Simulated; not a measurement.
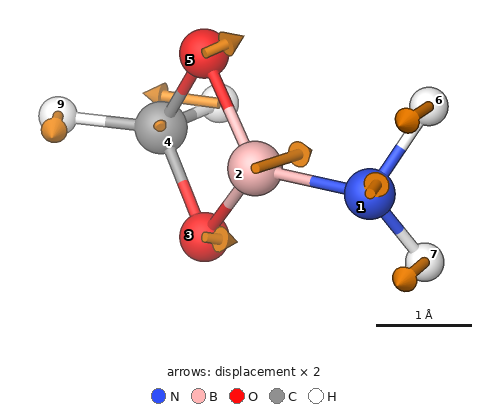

This is a relaxation of CH4BNO2 (coarse preliminary run). The starting structure is drawn; orange arrows show the displacements, magnified 2 times. The two geometries are superimposed by the best rigid fit.

The picture is a ball-and-stick view, seen from a free direction.

The start comes from a force field.

All numbers below come from RKS PBE-D4/def2-SVP. Set-up: force threshold 0.03 eV/Å; at most 200 steps.

> Describe the change and its energy.

The largest move after the best rigid fit is that of the B atom, 0.51 Å. Largest moves by element: B 0.51 Å, H 0.44 Å, O 0.26 Å, N 0.26 Å, C 0.06 Å. Near-neighbour distances that change, for instance: C–O 1.331 → 1.433 Å, H–N 1.112 → 1.018 Å, B–O 1.485 → 1.408 Å, B–N 1.475 → 1.402 Å. Bond angles that change, for instance: B–N–H 107.0° → 122.4°, O–B–O 85.1° → 97.9°, B–N–H 110.2° → 122.4°. Over 6 accepted moves (7 points after the start) the energy falls by 31.7 kcal/mol. The largest force component goes from 4.5 to 0.011 eV/Å. The line search rejected the trial step at point 4 of the run, counted from 0.

A run of the calculation behind this (9 atoms in its input) took 11 s on 2 threads of Arm Neoverse V2. Launch command: `dft run in.yaml --threads 2 --pin off --events-out ev --progress --plain --max-ram 4352MiB`. The host was shared, and the program was a development build.
